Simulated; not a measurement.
## Electronic structure of C4H8AlNO in real space

Input file:

```
crystal:
  periodic: [false, false, false]
  atoms:
    - {symbol: C, position_ang: [0.386994, -1.963402, 0.962478]}
    - {symbol: C, position_ang: [0.460569, 2.330415, 2.449805]}
    - {symbol: C, position_ang: [-0.994444, 1.482402, -0.531773]}
    - {symbol: C, position_ang: [-1.231211, 0.372613, -1.433317]}
    - {symbol: Al, position_ang: [-0.024662, 0.971306, 1.140626]}
    - {symbol: "N", position_ang: [-1.391656, -0.554664, -2.114541]}
    - {symbol: O, position_ang: [0.390660, -0.640139, 1.421274]}
    - {symbol: H, position_ang: [1.421490, -2.343571, 0.884421]}
    - {symbol: H, position_ang: [-0.093424, -2.065241, -0.026114]}
    - {symbol: H, position_ang: [-0.149987, -2.613886, 1.676130]}
    - {symbol: H, position_ang: [-0.138979, 3.251048, 2.356876]}
    - {symbol: H, position_ang: [1.520387, 2.618466, 2.329076]}
    - {symbol: H, position_ang: [0.350954, 1.949501, 3.478797]}
    - {symbol: H, position_ang: [-1.955983, 1.947245, -0.248037]}
    - {symbol: H, position_ang: [-0.414784, 2.269336, -1.047080]}
basis:
  gaussian: {orbitals: def2-SVPD}
hamiltonian: {xc: pbe0}
output: {forces: true, orbitals: {seedname: orbitals}}
```

Launched as:

```sh
dft run input.yaml --threads 2 --pin off --max-ram 5220MiB --events-out events.jsonl --progress --plain --runs-dir runs
```

Geometry: B3LYP/def2-SVP.

Method: isolated molecule in a Gaussian basis; Kohn-Sham density functional theory, functional PBE0.

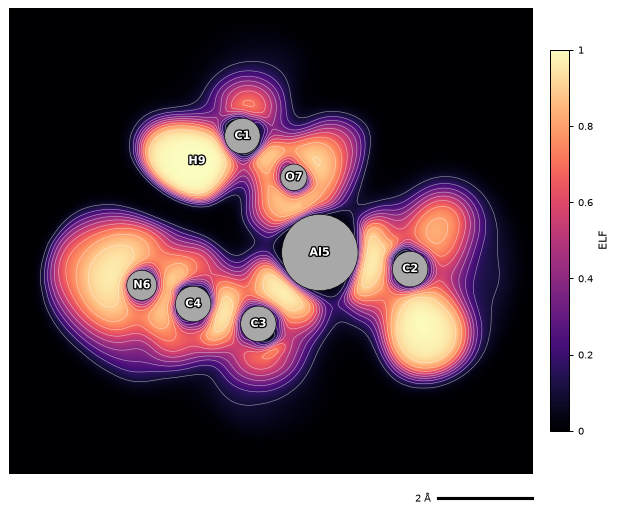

Figure 1. Electron localisation function on the plane of atoms C2, Al5 and O7. Grey discs cover the atomic cores.

Read the bonding off the picture.

Answer. The plane passes through C, Al, N, O and H nuclei. C–N (1.16 Å): the ELF peaks at about 0.85 between the atoms; a short, multiple covalent bond. C–O (1.40 Å): the ELF peaks at about 0.90 between the atoms (a shared but strongly polarised pair). C–C (1.45 Å): the ELF peaks at about 0.95 between the atoms; localised, covalent bonding. Al–O (1.69 Å): the ELF peaks at about 0.85 in the valence shell of O, 0.7 Å from its nucleus, and is about 0.25 at the midpoint. C–Al (1.95 Å): the ELF peaks at about 0.95 between the atoms: a polar covalent bond. The ELF also peaks beside N6 and O7, away from the bonds: lone-pair regions.

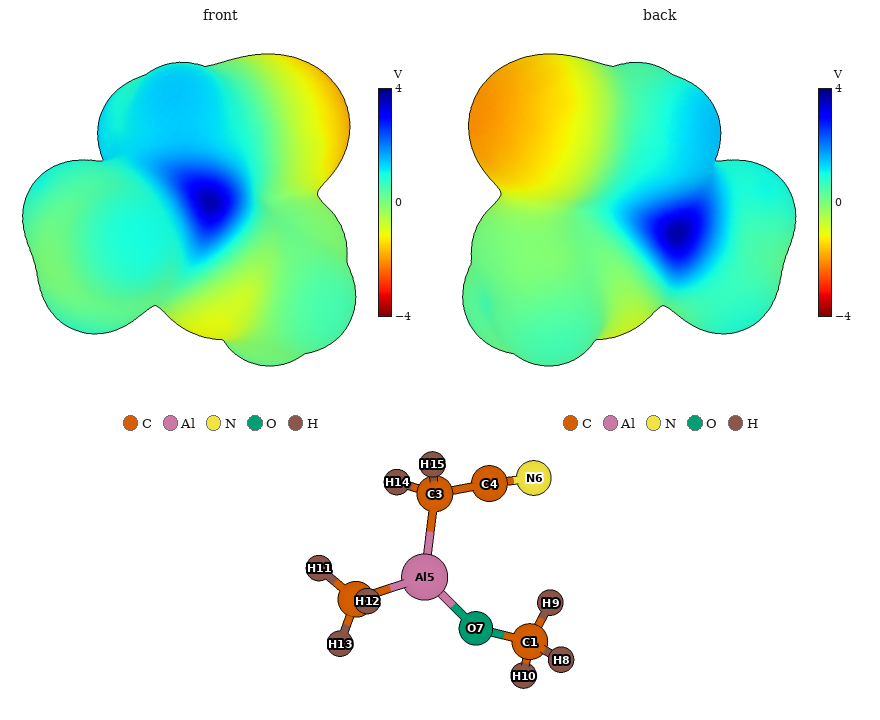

Figure 2. The molecular electrostatic potential painted on the density surface at 0.002 e/bohr³, seen from the front and from behind; red is negative and blue positive. The bare structure is drawn below in the same view.

Where is the surface potential most negative and most positive?

Answer. The most negative region (about −2.0 V) lies over N6, the most positive (about +3.5 V) over Al5. N6 is a likely acceptor of a hydrogen bond.

What dipole moment does the calculation give?

Answer. Its dipole moment is 4.09 D.

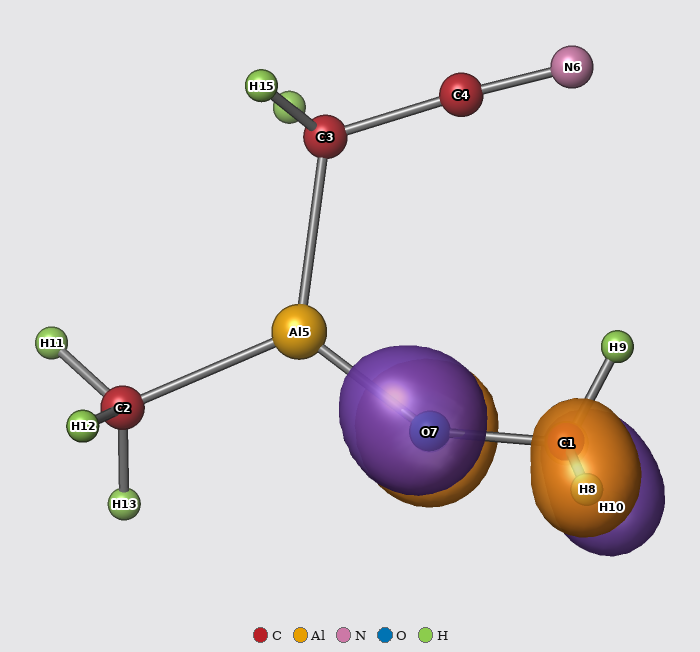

Figure 3. The HOMO−1 at ±0.2 Å⁻³ᐟ² (orange and purple are the two phases), seen across its widest extent.

Describe this orbital and give its energy.

Answer. Its weight (Hirshfeld) is mainly on O7 (about 55 %), C1 (about 15 %), H10 (about 10 %) and H8 (about 10 %). Its energy is −8.31 eV.

Run time: the run behind this (15 atoms in its input) took 6.6 s of wall time on 2 threads of Intel Xeon 6975P-C (Granite Rapids). The host was shared, so the time is rough. The program was a development build.
